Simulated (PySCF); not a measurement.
Geometry relaxation of C4H12F4O2Ti (part 1 of 3)

- system: C4H12F4O2Ti (cis-Ti(OMe2)2F4), SMILES C[O](C)->[Ti]([F])([F])([F])([F])<-[O](C)C
- method: PBE0-D3(BJ)/def2-SVP geometry optimisation, gas phase (PySCF 2.14.0)

It belongs to a series of runs on one base structure; here: cis, OMe2.

Figures and captions count atoms from 1; PySCF's output counts them from 0.

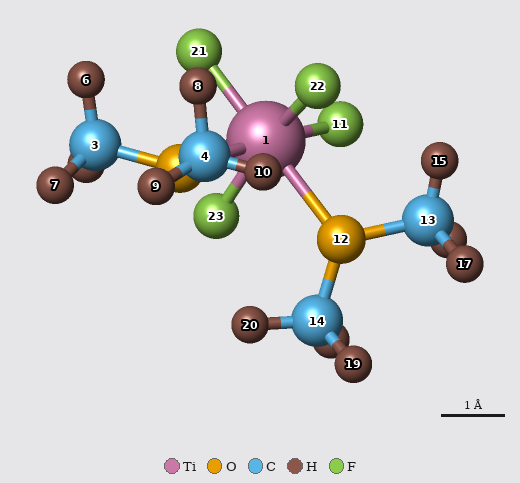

The input geometry (ball-and-stick view, seen at a tilt; atoms are numbered from 1 in the order of the input). Sticks mark near contacts.

## The input
```
{"job": {"xc": "PBE0", "basis": "def2-SVP", "d3": "d3bj", "grid": 1, "maxiter": 40, "shake": 0.03, "kind": "geom"}, "charge": 0, "multiplicity": 1}
Ti    -0.954540    -0.102160    -0.995940
O     -0.876440    -0.088840     1.198970
C     -2.033660    -0.734310     1.776230
C     -0.365040     1.067870     1.946260
H     -2.205700    -1.620280     1.156170
H     -2.857390    -0.049700     1.818110
H     -1.689410    -1.047070     2.823190
H     -1.215920     1.829560     1.959220
H     -0.221470     0.779530     3.042150
H      0.406360     1.473250     1.497340
F     -0.852520    -0.052470    -2.701930
O      1.216850     0.060370    -0.826770
C      1.704880     0.820310    -1.942240
C      1.914410    -1.087020    -0.512010
H      1.149250     1.632840    -2.084910
H      1.826510     0.226800    -2.803880
H      2.809440     1.136590    -1.639210
H      1.951670    -1.776760    -1.359950
H      2.985600    -0.827640    -0.270200
H      1.415030    -1.554060     0.337610
F     -2.789140    -0.027310    -0.893210
F     -0.751910     1.612370    -0.757540
F     -0.709610    -1.682220    -0.789230
```

The first line tells a small driver script what to run in PySCF; the rest is the geometry in Å.

Launch command:
```bash
OMP_NUM_THREADS=2 python <driver script> task.json out
```

## What the program printed
```
step   0  E = -1557.57401229  max force = 0.138798
step   1  E = -1557.63877350  max force = 0.021196
step   2  E = -1557.63674283  max force = 0.015321
step   3  E = -1557.64238218  max force = 0.006657
step   4  E = -1557.64212407  max force = 0.006381
step   5  E = -1557.64303545  max force = 0.003571
step   6  E = -1557.64338501  max force = 0.001852
step   7  E = -1557.64362865  max force = 0.002307
step   8  E = -1557.64378133  max force = 0.001514
step   9  E = -1557.64388762  max force = 0.001852
step  10  E = -1557.64395310  max force = 0.000875
step  11  E = -1557.64402950  max force = 0.001550
step  12  E = -1557.64407323  max force = 0.001015
step  13  E = -1557.64411156  max force = 0.001008
step  14  E = -1557.64412405  max force = 0.001319
step  15  E = -1557.64412027  max force = 0.002009
step  16  E = -1557.64413041  max force = 0.001542
step  17  E = -1557.64414780  max force = 0.000501
step  18  E = -1557.64414462  max force = 0.000941
step  19  E = -1557.64413911  max force = 0.001082
step  20  E = -1557.64413681  max force = 0.000697
step  21  E = -1557.64413795  max force = 0.000309
optimisation converged
```

## Trajectory as extended XYZ (Å, eV, eV/Å), 22 frames, from step=0 to step=21
```
23
Properties=species:S:1:pos:R:3:forces:R:3 step=0 energy=-42383.74770
Ti   -0.9545   -0.1022   -0.9959   -4.2460   5.7437  -0.5222
O    -0.8764   -0.0888    1.1990    0.4785   0.7555   0.7964
C    -2.0337   -0.7343    1.7762    2.7322  -0.4106   1.2982
C    -0.3650    1.0679    1.9463   -7.1373  -2.6024   3.2443
H    -2.2057   -1.6203    1.1562   -0.2965   0.0731   0.0694
H    -2.8574   -0.0497    1.8181   -0.8945   0.4644  -0.0635
H    -1.6894   -1.0471    2.8232   -0.8032   0.1786  -1.0362
H    -1.2159    1.8296    1.9592    1.0017  -0.5809  -0.0497
H    -0.2215    0.7795    3.0421    0.2794   0.1086  -1.3061
H     0.4064    1.4732    1.4973    4.5757   1.8459  -2.6575
F    -0.8525   -0.0525   -2.7019    0.3724  -0.1015  -1.6556
O     1.2168    0.0604   -0.8268   -0.9059   1.0575  -0.9051
C     1.7049    0.8203   -1.9422    5.6981  -2.6400   3.3175
C     1.9144   -1.0870   -0.5120    1.7671  -0.2173   0.1072
H     1.1493    1.6328   -2.0849   -2.8359   3.6324  -0.5008
H     1.8265    0.2268   -2.8039   -0.2285  -1.0986  -1.4832
H     2.8094    1.1366   -1.6392   -1.9809  -0.2819  -0.6030
H     1.9517   -1.7768   -1.3599   -0.1333  -0.3492  -0.1966
H     2.9856   -0.8276   -0.2702   -0.7023  -0.1509   0.0746
H     1.4150   -1.5541    0.3376    0.0410  -0.1105   0.1466
F    -2.7891   -0.0273   -0.8932    1.4104  -0.3546   0.1797
F    -0.7519    1.6124   -0.7575    0.5728   2.1075   0.5408
F    -0.7096   -1.6822   -0.7892    1.2350  -7.0687   1.2047
23
Properties=species:S:1:pos:R:3:forces:R:3 step=1 energy=-42385.50994
Ti   -1.0047   -0.0869   -1.0034   -1.0900   1.0198  -0.5782
O    -0.9286   -0.0807    1.2236   -0.4126  -0.1443   0.2385
C    -2.0551   -0.7040    1.8436    0.4838   0.0478  -0.1523
C    -0.4549    1.0533    1.9294   -0.2803  -0.2517  -0.1127
H    -2.2822   -1.5939    1.2502   -0.1192  -0.0188  -0.0644
H    -2.9078   -0.0105    1.8587   -0.1016  -0.0355  -0.0317
H    -1.7997   -1.0150    2.8693    0.0711   0.0681   0.0253
H    -1.2259    1.8397    1.9776    0.0309   0.0393  -0.1220
H    -0.2149    0.7406    2.9550    0.2698   0.0525   0.0894
H     0.4121    1.4091    1.3685    0.1166   0.1517   0.1677
F    -0.8685   -0.0629   -2.7573    0.1061  -0.0113   0.3798
O     1.2430    0.0578   -0.8549   -0.1528  -0.1700  -0.2359
C     1.7829    0.8333   -1.9163    0.3700  -0.1214   0.2695
C     1.9915   -1.0909   -0.5501    0.4039  -0.2047   0.0859
H     1.1164    1.6909   -2.0334   -0.0057   0.0278  -0.1662
H     1.8558    0.2227   -2.8289   -0.1737   0.0903  -0.1263
H     2.7992    1.1754   -1.6500   -0.0810   0.0230   0.0889
H     2.0484   -1.7924   -1.4017   -0.1419   0.0570   0.0026
H     3.0242   -0.8079   -0.2755   -0.0772   0.0511   0.0427
H     1.5074   -1.5878    0.2969   -0.0440  -0.0333  -0.0079
F    -2.7750   -0.0588   -0.8547    0.7705  -0.0149   0.0187
F    -0.6635    1.6730   -0.7127   -0.2020  -0.3403  -0.0630
F    -0.7429   -1.8145   -0.7558    0.2592  -0.2821   0.2516
23
Properties=species:S:1:pos:R:3:forces:R:3 step=2 energy=-42385.45469
Ti   -1.0374    0.0014   -1.0355   -0.2694   0.7878  -0.2894
O    -0.9099   -0.0324    1.1955   -0.0488   0.1885   0.1988
C    -1.9433   -0.7655    1.8310    0.0999   0.0535  -0.1107
C    -0.5021    1.1155    1.9156    0.0549  -0.0311  -0.2403
H    -2.1231   -1.6610    1.2258    0.0068   0.0082  -0.0175
H    -2.8645   -0.1626    1.8924    0.0031  -0.0292   0.0089
H    -1.6181   -1.0644    2.8379    0.0161  -0.0162   0.0996
H    -1.3261    1.8387    2.0003   -0.0567   0.0842  -0.0234
H    -0.1761    0.8160    2.9229    0.1085   0.0000   0.0512
H     0.3250    1.5736    1.3514   -0.1333  -0.0703   0.1500
F    -0.8896   -0.0064   -2.7808    0.1664  -0.0665   0.1571
O     1.2253    0.0388   -0.8629   -0.0696   0.3230  -0.2482
C     1.8542    0.7885   -1.8923   -0.2153  -0.0221   0.1281
C     1.9121   -1.1493   -0.5363    0.1635  -0.1493   0.1615
H     1.2449    1.6928   -2.0380    0.0844  -0.1047  -0.0607
H     1.9083    0.1960   -2.8232   -0.0684   0.1146   0.0330
H     2.8674    1.0669   -1.5760    0.1641   0.0882   0.0351
H     1.9419   -1.8425   -1.3952   -0.0404   0.0497   0.0484
H     2.9431   -0.9150   -0.2252    0.0357   0.1020  -0.0134
H     1.3732   -1.6272    0.2897    0.0661   0.0431  -0.0854
F    -2.7686   -0.0172   -0.8751   -0.2106  -0.4406   0.0708
F    -0.9834    1.7908   -0.7781    0.6828  -0.4871   0.0706
F    -0.5958   -1.6857   -0.6657   -0.5399  -0.4257  -0.1243
23
Properties=species:S:1:pos:R:3:forces:R:3 step=3 energy=-42385.60814
Ti   -1.0546   -0.0405   -1.0408    0.0899   0.2832  -0.1583
O    -0.9271   -0.0526    1.1952    0.0751   0.1840   0.0628
C    -1.9767   -0.7433    1.8422    0.0751  -0.0573   0.0214
C    -0.4764    1.0918    1.8959    0.0202   0.0019  -0.0649
H    -2.1878   -1.6412    1.2496    0.0216   0.0146  -0.0004
H    -2.8813   -0.1157    1.9005   -0.0003  -0.0063   0.0174
H    -1.6516   -1.0354    2.8537   -0.0484  -0.0225   0.0395
H    -1.2767    1.8451    1.9686   -0.0164   0.0271   0.0078
H    -0.1476    0.8041    2.9089    0.0011  -0.0348  -0.0262
H     0.3620    1.5199    1.3307   -0.0967  -0.0836   0.0436
F    -0.8861   -0.0429   -2.7786    0.1417  -0.0052  -0.0185
O     1.2118    0.0392   -0.8596   -0.0518  -0.0103  -0.2078
C     1.8292    0.8158   -1.8751   -0.1031   0.0204   0.1194
C     1.9385   -1.1280   -0.5357    0.0188  -0.0056   0.0402
H     1.2029    1.7055   -2.0229    0.0337  -0.0679   0.0075
H     1.9013    0.2425   -2.8152   -0.0250   0.0362   0.0262
H     2.8347    1.1185   -1.5449    0.0606   0.0337  -0.0022
H     1.9912   -1.8103   -1.4004    0.0088  -0.0074   0.0148
H     2.9582   -0.8524   -0.2196    0.0123   0.0092  -0.0006
H     1.4140   -1.6303    0.2834   -0.0360   0.0117  -0.0154
F    -2.7823   -0.0502   -0.8949   -0.3423  -0.0741   0.0971
F    -0.8052    1.7158   -0.7482    0.1601  -0.1665  -0.0491
F    -0.7332   -1.7658   -0.7143    0.0011  -0.0805   0.0455
23
Properties=species:S:1:pos:R:3:forces:R:3 step=4 energy=-42385.60112
Ti   -1.0687   -0.0328   -1.0624    0.0283   0.0425  -0.2945
O    -0.9243   -0.0461    1.1859   -0.0383   0.2275  -0.0488
C    -1.9517   -0.7568    1.8467   -0.0048  -0.0881  -0.0086
C    -0.4697    1.0908    1.8886    0.0361   0.0123  -0.0092
H    -2.1558   -1.6521    1.2484    0.0081   0.0017   0.0048
H    -2.8668   -0.1462    1.9228    0.0058   0.0068   0.0099
H    -1.6156   -1.0544    2.8541    0.0063   0.0111  -0.0114
H    -1.2686    1.8446    1.9848   -0.0133  -0.0046   0.0253
H    -0.1186    0.7871    2.8894   -0.0099   0.0325  -0.0028
H     0.3575    1.5207    1.3137   -0.0118  -0.0067  -0.0154
F    -0.8711   -0.0476   -2.7969    0.0426  -0.1546   0.0054
O     1.1855    0.0436   -0.8613    0.0355  -0.1655  -0.0989
C     1.8201    0.8242   -1.8585    0.0286   0.0733   0.0480
C     1.9038   -1.1214   -0.5096   -0.0020   0.0346   0.0411
H     1.1945    1.7114   -2.0115    0.0448  -0.0409   0.0045
H     1.9020    0.2606   -2.8024    0.0162  -0.0117   0.0054
H     2.8226    1.1296   -1.5135   -0.0099  -0.0234  -0.0079
H     1.9778   -1.8129   -1.3650    0.0193  -0.0035  -0.0018
H     2.9146   -0.8441   -0.1667    0.0015   0.0019  -0.0051
H     1.3498   -1.6127    0.2969    0.0134  -0.0044  -0.0116
F    -2.8099   -0.0527   -0.9178    0.0488   0.0832   0.1059
F    -0.7001    1.7112   -0.8868   -0.2262   0.0241   0.3281
F    -0.7501   -1.7544   -0.7006   -0.0189  -0.0479  -0.0624
23
Properties=species:S:1:pos:R:3:forces:R:3 step=5 energy=-42385.62592
Ti   -1.0717   -0.0377   -1.0670   -0.0813  -0.0093  -0.1836
O    -0.9239   -0.0376    1.1808   -0.0597   0.1025  -0.0274
C    -1.9428   -0.7538    1.8496    0.0224  -0.0685  -0.0132
C    -0.4761    1.1075    1.8740    0.0318   0.0157   0.0039
H    -2.1399   -1.6544    1.2572   -0.0005  -0.0076  -0.0005
H    -2.8631   -0.1513    1.9255    0.0044   0.0068   0.0034
H    -1.6012   -1.0425    2.8578    0.0069   0.0089  -0.0117
H    -1.2807    1.8559    1.9686   -0.0016  -0.0147   0.0132
H    -0.1186    0.8144    2.8753   -0.0095   0.0150   0.0079
H     0.3447    1.5383    1.2916   -0.0088   0.0073   0.0011
F    -0.8720   -0.0524   -2.8015    0.0569  -0.0404   0.0255
O     1.1849    0.0338   -0.8594    0.0266  -0.1346  -0.1105
C     1.8278    0.8256   -1.8416    0.0172   0.0474   0.0568
C     1.9018   -1.1357   -0.5197   -0.0045   0.0261   0.0532
H     1.2065    1.7159   -1.9872    0.0121   0.0021   0.0017
H     1.9144    0.2741   -2.7919    0.0155  -0.0085  -0.0058
H     2.8292    1.1234   -1.4865   -0.0170  -0.0160  -0.0113
H     1.9807   -1.8166   -1.3832    0.0128   0.0028  -0.0050
H     2.9111   -0.8620   -0.1690   -0.0027   0.0016  -0.0025
H     1.3444   -1.6374    0.2777    0.0128  -0.0063  -0.0063
F    -2.8144   -0.0578   -0.9163    0.1160   0.0466   0.0757
F    -0.7349    1.7042   -0.8257   -0.1056   0.0113   0.1081
F    -0.7490   -1.7645   -0.7308   -0.0442   0.0118   0.0272
23
Properties=species:S:1:pos:R:3:forces:R:3 step=6 energy=-42385.63543
Ti   -1.0637   -0.0265   -1.0622    0.0375  -0.0558   0.0206
O    -0.9430   -0.0178    1.1885    0.0405   0.0824  -0.0165
C    -1.9470   -0.7605    1.8491    0.0092  -0.0525   0.0069
C    -0.5182    1.1320    1.8890    0.0075  -0.0063   0.0093
H    -2.1193   -1.6651    1.2543    0.0087   0.0113   0.0041
H    -2.8824   -0.1809    1.9223    0.0095   0.0070   0.0005
H    -1.6028   -1.0415    2.8582    0.0018  -0.0038   0.0038
H    -1.3374    1.8639    1.9832   -0.0076   0.0008   0.0135
H    -0.1599    0.8436    2.8915   -0.0144  -0.0043   0.0051
H     0.2971    1.5829    1.3143   -0.0165  -0.0055  -0.0062
F    -0.8372   -0.0573   -2.7920   -0.0034   0.0090  -0.0334
O     1.2022    0.0149   -0.8818   -0.0182  -0.0952  -0.0471
C     1.8509    0.8142   -1.8526   -0.0420   0.0337   0.0226
C     1.9191   -1.1563   -0.5465   -0.0254   0.0578   0.0190
H     1.2391    1.7133   -1.9867   -0.0012   0.0023   0.0106
H     1.9318    0.2765   -2.8120    0.0109  -0.0053   0.0080
H     2.8544    1.0976   -1.4954    0.0171  -0.0001   0.0031
H     1.9975   -1.8329   -1.4134    0.0151  -0.0009  -0.0092
H     2.9284   -0.8810   -0.1976    0.0061  -0.0150   0.0058
H     1.3653   -1.6629    0.2497   -0.0129  -0.0021   0.0042
F    -2.7987   -0.0237   -0.8890   -0.0577  -0.0034  -0.0270
F    -0.7503    1.7131   -0.7881    0.0423   0.0124  -0.0090
F    -0.7686   -1.7558   -0.7047   -0.0067   0.0334   0.0116
23
Properties=species:S:1:pos:R:3:forces:R:3 step=7 energy=-42385.64206
Ti   -1.0849   -0.0205   -1.0951    0.0023  -0.1186   0.0806
O    -0.9296   -0.0011    1.1590   -0.0018   0.0362  -0.0259
C    -1.8952   -0.7736    1.8414   -0.0052  -0.0388   0.0157
C    -0.5130    1.1523    1.8567    0.0044  -0.0025   0.0240
H    -2.0556   -1.6807    1.2478    0.0014   0.0055   0.0018
H    -2.8443   -0.2204    1.9393    0.0030   0.0066   0.0062
H    -1.5197   -1.0472    2.8416    0.0001  -0.0037  -0.0009
H    -1.3454    1.8655    1.9778   -0.0050  -0.0036   0.0120
H    -0.1237    0.8648    2.8479   -0.0147  -0.0042   0.0057
H     0.2772    1.6247    1.2653   -0.0083   0.0004  -0.0051
F    -0.8496   -0.0624   -2.8237    0.0231   0.0341   0.0042
O     1.1741    0.0019   -0.8728   -0.0209  -0.0881  -0.0432
C     1.8529    0.8175   -1.8069   -0.0091   0.0328  -0.0062
C     1.8803   -1.1713   -0.5230   -0.0296   0.0463   0.0016
H     1.2482    1.7214   -1.9406   -0.0012   0.0030   0.0110
H     1.9601    0.2999   -2.7746    0.0184  -0.0117   0.0033
H     2.8470    1.0904   -1.4156    0.0051  -0.0035  -0.0019
H     1.9898   -1.8400   -1.3928    0.0165   0.0001  -0.0068
H     2.8768   -0.8996   -0.1367    0.0027  -0.0079   0.0070
H     1.2980   -1.6848    0.2482   -0.0014   0.0012   0.0007
F    -2.8226   -0.0089   -0.9337    0.0237   0.0083   0.0005
F    -0.7560    1.7126   -0.8083    0.0082   0.0699  -0.0707
F    -0.8078   -1.7508   -0.7230   -0.0119   0.0384  -0.0135
23
Properties=species:S:1:pos:R:3:forces:R:3 step=8 energy=-42385.64622
Ti   -1.0851   -0.0101   -1.1066    0.0154  -0.0731   0.0779
O    -0.9345    0.0158    1.1544   -0.0261   0.0097  -0.0257
C    -1.8754   -0.7842    1.8407    0.0033  -0.0197   0.0063
C    -0.5389    1.1706    1.8613   -0.0077  -0.0016   0.0100
H    -2.0179   -1.6914    1.2433   -0.0097  -0.0024  -0.0038
H    -2.8362   -0.2538    1.9504    0.0007   0.0035   0.0033
H    -1.4853   -1.0542    2.8366    0.0025  -0.0005  -0.0072
H    -1.3867    1.8633    1.9974   -0.0011  -0.0064   0.0030
H    -0.1382    0.8811    2.8474   -0.0004   0.0026   0.0012
H     0.2356    1.6666    1.2691    0.0028   0.0139  -0.0092
F    -0.8336   -0.0556   -2.8329   -0.0127   0.0209   0.0182
O     1.1705   -0.0109   -0.8819   -0.0172  -0.0444  -0.0266
C     1.8653    0.8118   -1.7971    0.0189   0.0263  -0.0063
C     1.8698   -1.1849   -0.5257   -0.0161   0.0220   0.0044
H     1.2677    1.7208   -1.9274   -0.0037   0.0010   0.0020
H     1.9842    0.3039   -2.7688    0.0083  -0.0074   0.0018
H     2.8565    1.0741   -1.3902   -0.0104  -0.0034  -0.0008
H     1.9961   -1.8498   -1.3967    0.0070   0.0039  -0.0027
H     2.8599   -0.9169   -0.1204   -0.0025  -0.0006   0.0081
H     1.2734   -1.7014    0.2326    0.0063  -0.0066  -0.0021
F    -2.8236    0.0118   -0.9473    0.0514   0.0048  -0.0130
F    -0.7452    1.7240   -0.8324    0.0080   0.0318  -0.0260
F    -0.8210   -1.7408   -0.7277   -0.0171   0.0257  -0.0128
23
Properties=species:S:1:pos:R:3:forces:R:3 step=9 energy=-42385.64911
Ti   -1.0819    0.0008   -1.1133    0.0952  -0.0098   0.0637
O    -0.9421    0.0298    1.1483   -0.0247  -0.0114  -0.0194
C    -1.8590   -0.7973    1.8364    0.0079   0.0056   0.0039
C    -0.5698    1.1879    1.8627   -0.0144   0.0101  -0.0021
H    -1.9878   -1.7029    1.2338   -0.0072   0.0035  -0.0069
H    -2.8294   -0.2878    1.9600    0.0001   0.0001   0.0019
H    -1.4532   -1.0653    2.8263    0.0007  -0.0049  -0.0015
H    -1.4352    1.8552    2.0133   -0.0024  -0.0005   0.0003
H    -0.1544    0.9016    2.8436    0.0094  -0.0042  -0.0050
H     0.1847    1.7114    1.2677   -0.0034   0.0035  -0.0028
F    -0.8205   -0.0419   -2.8375   -0.0332   0.0014  -0.0062
O     1.1689   -0.0243   -0.8886   -0.0084  -0.0033  -0.0142
C     1.8797    0.8070   -1.7840    0.0077   0.0060  -0.0072
C     1.8630   -1.1990   -0.5287    0.0085  -0.0023   0.0017
H     1.2869    1.7194   -1.9121   -0.0007  -0.0068  -0.0056
H     2.0135    0.3083   -2.7587   -0.0012   0.0009   0.0038
H     2.8652    1.0602   -1.3592    0.0030   0.0059   0.0072
H     2.0100   -1.8551   -1.4034    0.0013   0.0029   0.0019
H     2.8443   -0.9332   -0.1012   -0.0018   0.0024   0.0081
H     1.2543   -1.7249    0.2131   -0.0004  -0.0037  -0.0066
F    -2.8176    0.0364   -0.9574   -0.0300   0.0019  -0.0165
F    -0.7276    1.7351   -0.8484    0.0036   0.0088   0.0085
F    -0.8347   -1.7317   -0.7347   -0.0095  -0.0062  -0.0069
23
Properties=species:S:1:pos:R:3:forces:R:3 step=10 energy=-42385.65089
Ti   -1.0756    0.0078   -1.1150    0.0409   0.0450   0.0360
O    -0.9507    0.0372    1.1442   -0.0253  -0.0199  -0.0054
C    -1.8531   -0.8069    1.8316    0.0071   0.0125  -0.0055
C    -0.5964    1.1976    1.8641   -0.0087   0.0088   0.0006
H    -1.9755   -1.7087    1.2220   -0.0081   0.0012  -0.0041
H    -2.8282   -0.3091    1.9657   -0.0008  -0.0011   0.0007
H    -1.4380   -1.0780    2.8168    0.0027  -0.0033  -0.0037
H    -1.4746    1.8457    2.0261   -0.0005  -0.0038  -0.0023
H    -0.1688    0.9124    2.8400    0.0125   0.0015  -0.0050
H     0.1419    1.7408    1.2666   -0.0018   0.0041   0.0027
F    -0.8126   -0.0302   -2.8391   -0.0371  -0.0089  -0.0064
O     1.1722   -0.0328   -0.8930    0.0008   0.0173  -0.0109
C     1.8925    0.8055   -1.7746    0.0107  -0.0088   0.0042
C     1.8645   -1.2073   -0.5317    0.0207  -0.0179   0.0091
H     1.2995    1.7173   -1.9041    0.0000  -0.0010  -0.0095
H     2.0393    0.3117   -2.7498   -0.0030   0.0039  -0.0003
H     2.8729    1.0571   -1.3362   -0.0077   0.0058   0.0048
H     2.0301   -1.8550   -1.4095   -0.0020   0.0040   0.0004
H     2.8375   -0.9422   -0.0847   -0.0054   0.0036   0.0050
H     1.2461   -1.7428    0.1948   -0.0050  -0.0047  -0.0061
F    -2.8124    0.0546   -0.9630    0.0048  -0.0023  -0.0246
F    -0.7107    1.7420   -0.8521   -0.0010  -0.0146   0.0179
F    -0.8427   -1.7271   -0.7412    0.0064  -0.0213   0.0024
```

Timing: the PBE0-D3(BJ)/def2-SVP geometry optimisation behind this (23 atoms in its input) took 10 min of wall time on 2 threads of Intel Xeon Platinum 8259CL, with a peak memory of 1.4 GiB. The host was shared, so the time is rough.
